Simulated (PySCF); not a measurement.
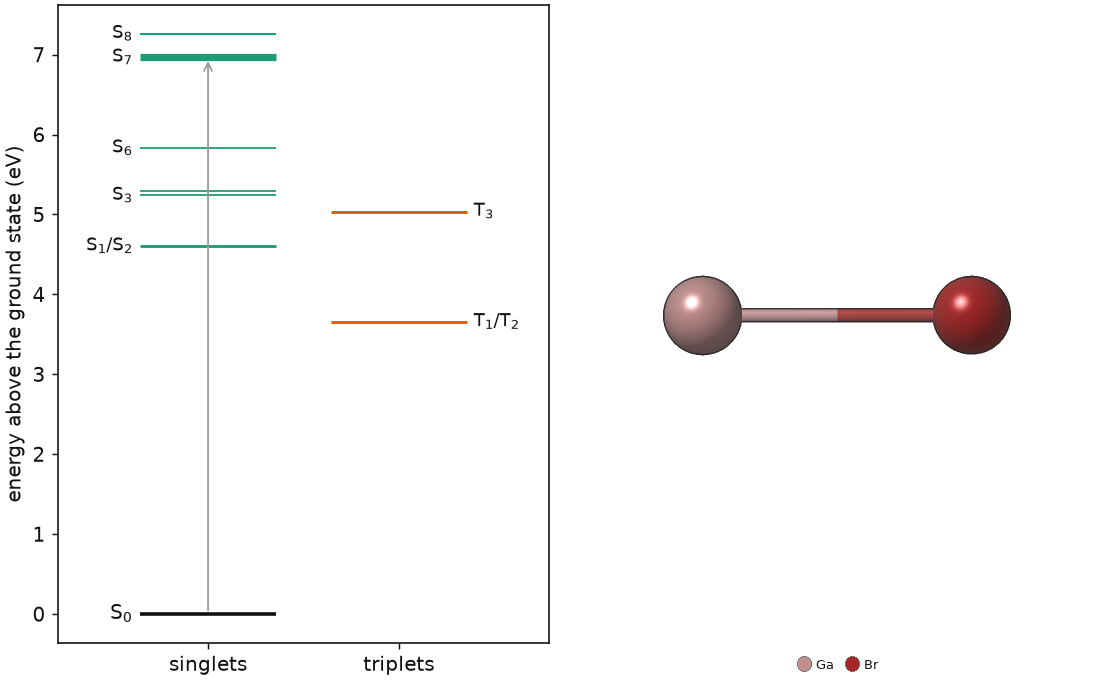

State diagram of GaBr (gallium monobromide), singlet. Vertical TDDFT excitations, ωB97X-D/def2-SVPD with PySCF 2.14.0, at a GFN2-xTB geometry (no frequency check), gas phase. Triplets in the Tamm-Dancoff approximation; only the lowest 8 singlets and 3 triplets were computed. Thicker singlet lines are brighter; the arrow marks the brightest. States within 0.01 eV of each other are merged, with their strengths summed. The highest state may be half of a pair whose partner wasn't computed.

Q: How many of the triplet levels drawn lie below S1?

A: 1 of 2 (T1/T2 3.65 eV, T3 5.04 eV; S1 4.60 eV).

Q: What are the energy, strength and character of the state that the arrow marks?

A: S7 at 6.97 eV (178 nm), f = 0.696, mainly HOMO → LUMO+2 (82 %).

Q: What character does the calculation give T1?

A: Mainly HOMO → LUMO+1/LUMO.

Note: the tight-binding geometry is rougher than a DFT one and adds to the error; spin-orbit coupling is left out, and with Br it can shift these levels and split any degenerate set; core orbitals are frozen in the response.

Cost: the TDDFT wB97X-D/def2-SVPD run behind this (2 atoms in its input) needed 5.4 s (wall time) on one thread (processor not recorded).
